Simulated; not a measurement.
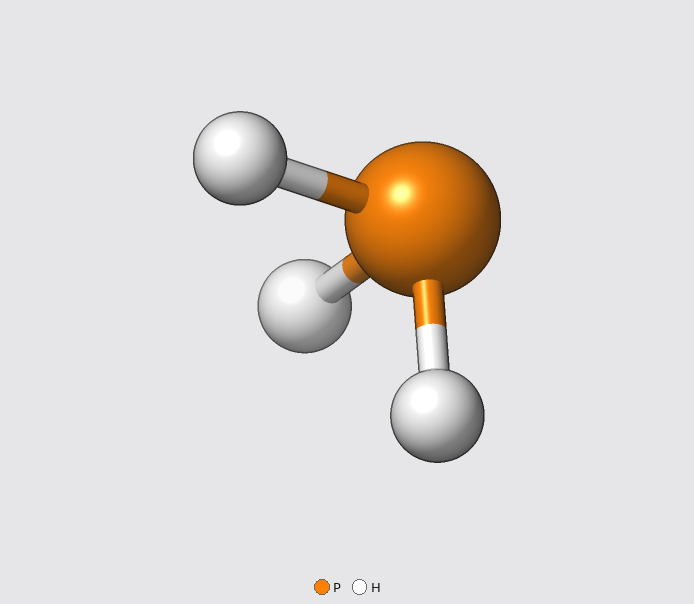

Source: calculation with the program.

Ball-and-stick drawing of a structure. Every bond is drawn as one stick, whatever its order.

Description:

Formula PH₃. This geometry has C3v symmetry. Coordination: 1 P trigonal pyramidal.

Timing: the PBE0-D4/def2-TZVP relaxation behind this (4 atoms in its input) took 0.85 s of wall time on 2 threads of Intel Xeon 6975P-C. The host was shared, so the time is rough. The program was a development build.
